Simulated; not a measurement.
# N vacancy in GaN: how the atoms around it move

An N vacancy in GaN, a crystal with space group F4̄3m: charge state +2, in a supercell of 35 atoms whose total spin moment was set to 1 μB. The atoms were relaxed with r²SCAN.

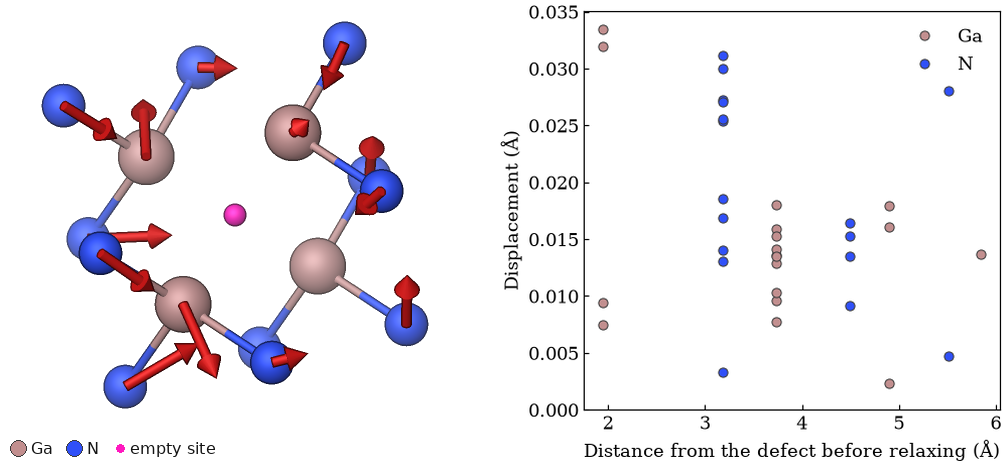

Left: the surroundings of the defect before relaxing, with arrows 45 times as long as the displacements. Right: how far each atom moves.

The nearest neighbours of the empty site are four Ga. Their distance from it grows from 1.95 to 1.96 Å on average. The largest displacement is 0.03 Å; beyond 3.2 Å, half the shortest distance between a defect and its periodic image, no atom moves by more than 0.03 Å.

The run (relaxation of atoms, r2SCAN, spin-polarised, Ga18N17, 35 atoms, charge +2, k-mesh 1×1×1, cutoff 500 eV) took 2.1 min on 4 threads of Arm Neoverse V1, shared host.
